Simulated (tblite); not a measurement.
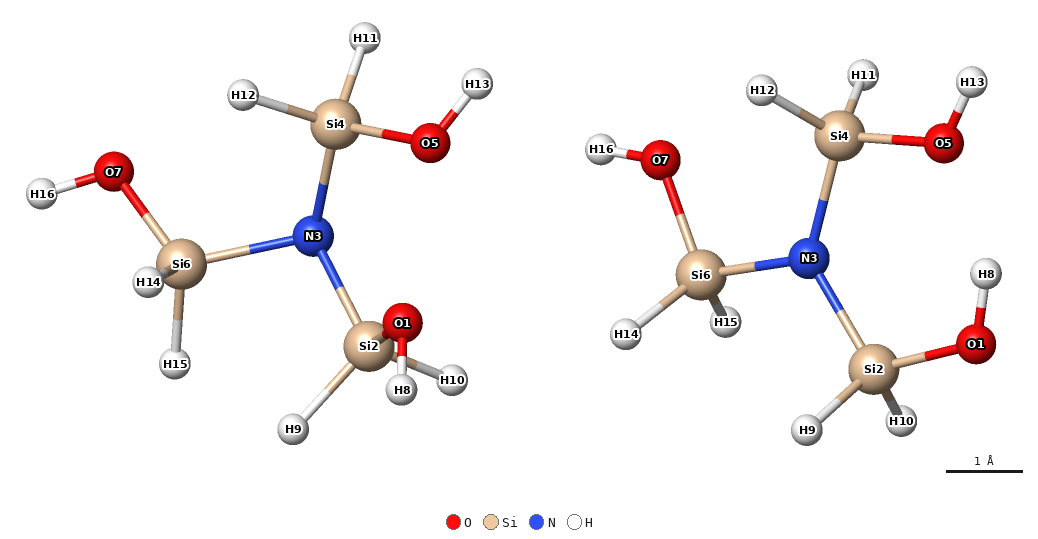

Two geometries of Si₃NH₉O₃, drawn at one scale. One is the start of a relaxation, the other its converged end. Style: ball-and-stick. Shown at a tilt.

The calculation used tblite, GFN2-xTB geometry optimisation, gas phase. 

Question: Which one is relaxed?

Answer: The right one is the relaxed one. Over 256 geometry steps the energy falls by 37.5 kcal/mol. The largest move after the best rigid fit is that of H8, 1.91 Å. By element the largest moves are H 1.91 Å, O 0.89 Å, N 0.82 Å, Si 0.50 Å. Near-neighbour distances that change, for instance: O1–Si2 1.695 → 1.612 Å, Si6–O7 1.703 → 1.625 Å, Si4–O5 1.724 → 1.647 Å, N3–Si6 1.783 → 1.724 Å. Among the angles between lasting bonds that change: Si2–N3–Si4 111.8° → 127.6°, Si2–N3–Si6 104.6° → 115.6°, Si6–O7–H16 108.9° → 119.3°. Among other motions, groups turn about O1–Si2 by about 150°, Si4–O5 by about 45°. Cost: 3.5 s on 1 thread of Arm Neoverse N1, on a shared host.
